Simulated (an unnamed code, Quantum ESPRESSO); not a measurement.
The system is Ba2SO (invented, CuAu-ordered zincblende type), space group P-4m2.

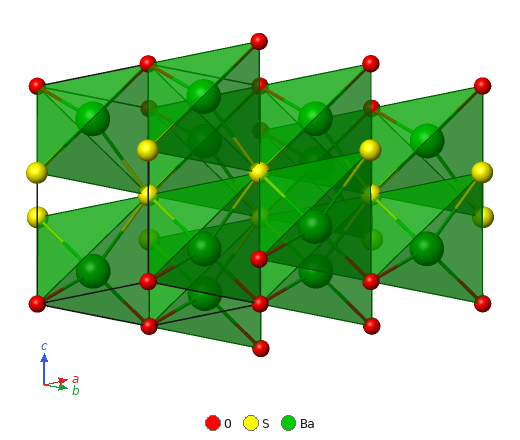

The structure (oxygen red, sulfur yellow, barium green). 2×2×1 cells are drawn. Some periodic images of atoms are drawn too.

Symmetry: P-4m2, No. 115, tetragonal system. The conventional cell has a = 4.584 Å, b = 4.584 Å, c = 6.472 Å, α = 90.00°, β = 90.00°, γ = 90.00°. O has 4 Ba at 2.64 Å nearest. Nearest to S lie 4 Ba at 3.00 Å. Ba has 2 O at 2.64 Å and 2 S at 3.00 Å nearest. Farther neighbours and most contacts between anions are not listed.

```cif
data_structure
_symmetry_space_group_name_H-M 'P 1'
_symmetry_Int_Tables_number 1
_cell_length_a 4.5843
_cell_length_b 4.5843
_cell_length_c 6.4720
_cell_angle_alpha 90.000
_cell_angle_beta 90.000
_cell_angle_gamma 90.000
_cell_volume 136.02
loop_
_atom_site_label
_atom_site_type_symbol
_atom_site_fract_x
_atom_site_fract_y
_atom_site_fract_z
_atom_site_occupancy
O1 O 0.00000 0.00000 0.00000 1
S2 S 0.50000 0.50000 0.50000 1
Ba3 Ba 0.00000 0.50000 0.20125 1
Ba4 Ba 0.50000 0.00000 0.79875 1
```

Level of theory: DFT PBE, scalar-relativistic, plane waves, PAW; PAW set soft_1, in the unnamed code. Settings: cutoff 420 eV, 6×6×4 k-mesh, fixed occupations, PAW set soft 1. Semilocal functionals usually give gaps that are too small, and light masses that are too light along with them. Spin–orbit coupling is left out, which can shift and split bands of the heavier elements. The structure was built on a prototype and is not known to exist; its stability against other structures was not tested.

Q: Predict the ε₀ (ions relaxed, fixed cell).

With one main axis (tetragonal system), two principal values must be equal and the third, along that axis, is free. Polar modes add to the electronic screening, so the static value lies above ε∞ (3.93 on average), here by 5.71. The principal values of the ε₀ (ions relaxed, fixed cell) are 8.53, 10.19 and 10.19.

ε₀ (ions relaxed, fixed cell):

```
10.19  0.00  0.00
 0.00 10.19  0.00
 0.00  0.00  8.53
```

Measured cost of this study's runs, whether or not they are used above (PBE, Ba2SO, 4 atoms), on shared hosts:

| program | run | k-mesh | cutoff | dense mesh | hardware | runs | wall time |
| --- | --- | --- | --- | --- | --- | --- | --- |
| unnamed code | SCF | 4×4×4 | 420 eV | – | 4 threads of Arm Neoverse V2 | 1 | 4.3 s |
| unnamed code | relaxation of atoms | 6×6×4 | 420 eV | – | 4 threads of Arm Neoverse V2 | 1 | 7.8 s |
| unnamed code | SCF, dense-mesh levels and bands, from a saved state | 6×6×4 | 420 eV | 12×12×10 | 4 threads of Arm Neoverse V2 | 1 | 16 s |
| unnamed code | SCF and states at listed k-points, from a saved state | 6×6×4 | 420 eV | – | 4 threads of Arm Neoverse V2 | 2 | 4 to 14 s each |
| unnamed code | relaxation of atoms and states at listed k-points | 4×4×4 | 420 eV | – | 4 threads of Arm Neoverse V2 | 6 | 4.8 to 8.4 s each |
| unnamed code | DFPT phonons | 6×6×4 | 420 eV | – | 4 threads of Arm Neoverse V2 | 1 | 64 s |

Each time is that of one step. Some steps read the files of earlier runs, which need not all be listed here.

[Launcher and loader lines and one remark on files are left out of these logs.]

[Logs are printed without paths, hosts, clocks, repeated set-up lines and the standing remarks that a program may print on its own settings, such as how far it seeks lower states.]

[Hosts, paths, dates, database ids (printed as entryN), source tags and the programs' standing remarks are cut or masked in the printed files.]

[This study's Quantum ESPRESSO runs used version 7.5.]
